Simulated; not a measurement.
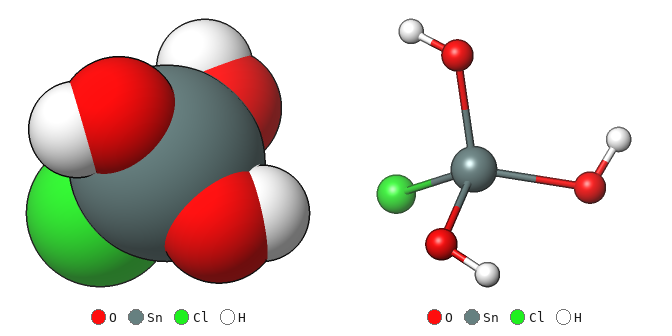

Both panels show the same species.

The geometry was computed by an optimisation with PBE0-D4/def2-TZVP.

Identify the structure.

It has 8 atoms: 1 chlorine, 3 hydrogen, 3 oxygen and 1 tin (ClH3O3Sn). Its SMILES string is `[OH][Sn]([OH])([OH])[Cl]`. Coordination: 3 O bent; 1 Sn tetrahedral.

More results for the same structure follow; atom numbers are the same in all pictures, views and colours differ.

Shape

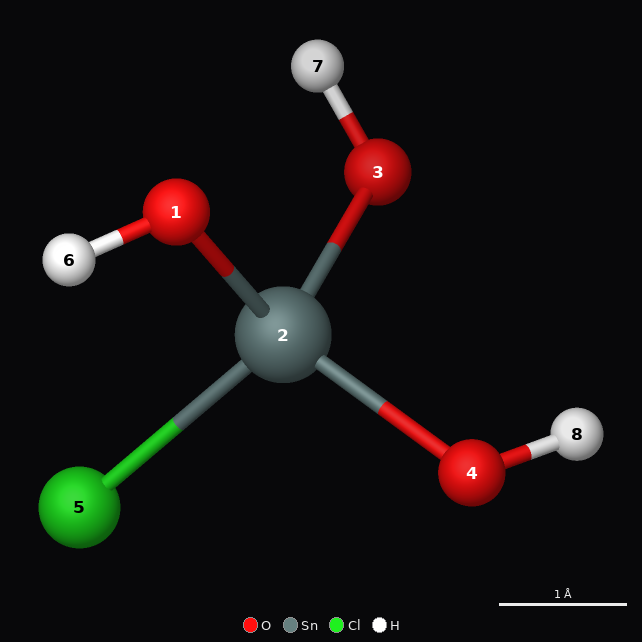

Give these bond angles: Sn2–O1–H6, O1–Sn2–O3, O1–Sn2–O4, O1–Sn2–Cl5, O3–Sn2–O4, O3–Sn2–Cl5, O4–Sn2–Cl5, Sn2–O3–H7, Sn2–O4–H8.

```
     angle  degrees
 Sn2–O1–H6    112.7
 O1–Sn2–O3    108.6
 O1–Sn2–O4    113.0
O1–Sn2–Cl5    107.2
 O3–Sn2–O4    105.6
O3–Sn2–Cl5    113.6
O4–Sn2–Cl5    109.0
 Sn2–O3–H7    113.0
 Sn2–O4–H8    111.5
```

Electronic properties

Properties computed with RKS HSE06 (plane-wave form)-D4/def2-TZVPP, core potentials on Sn.

Computed properties:

- HOMO energy (Kohn–Sham orbital): −8.89 eV
- LUMO energy (Kohn–Sham orbital): −2.38 eV
- HOMO–LUMO gap: 6.51 eV
- dispersion correction: −15.0 kJ/mol

Vibrations

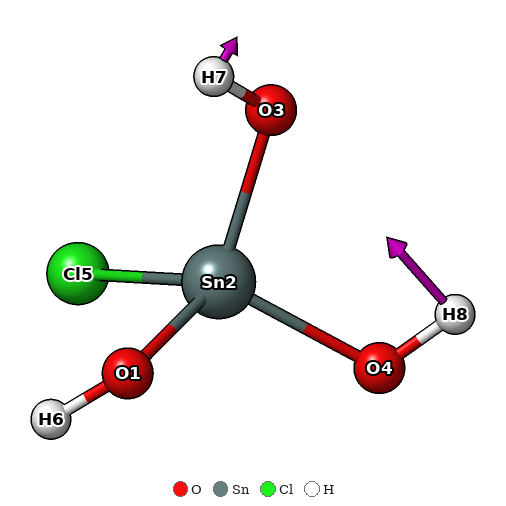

The arrows show one normal mode. Harmonic vibrations computed with RKS PBE0-D4/def2-TZVP, core potentials on Sn at a stationary point of the same level.

What kind of motion is it?

Answer. Mostly H–O–Sn bending.

Estimate its harmonic wavenumber.

Answer. 893 cm⁻¹; it is mode 15 of 18 counted from the lowest.

Dipole moment

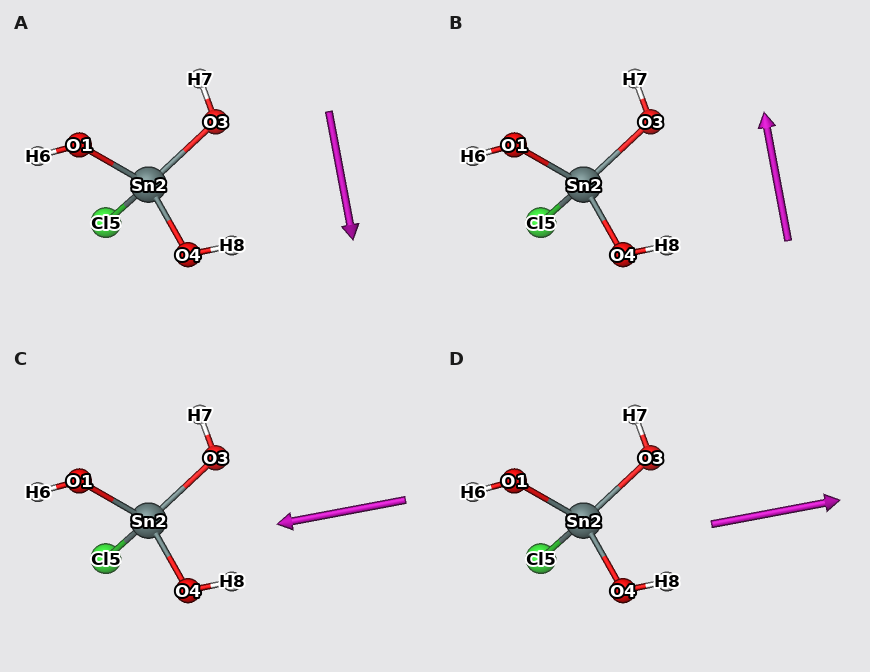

The same molecule four times, each with an arrow. Properties computed with RKS ωB97M-V/def2-TZVPP, core potentials on Sn.

Which arrow points along the dipole moment, from the negative to the positive end?

Answer. B. The dipole moment is 1.34 D; it points from the side of O4, H8 to the side of H7 (the outermost atoms at the two ends).

Cost: 4 timed runs behind this (inputs of 8 atoms) took 2.6 s to 2.2 min of wall time each, on 4 threads of Arm Neoverse V2. Among them: wB97M-V/def2-TZVPP single point, 9 s; PBE0-D4/def2-TZVP relaxation, 40 s; PBE0-D4/def2-TZVP vibrational analysis, 2.2 min. Launch command: `dft run in.yaml --threads 4 --pin off --events-out ev --progress --plain --max-ram 10444MiB`. Each time covers all that its run computed. The hosts were shared, and the program was a development build.
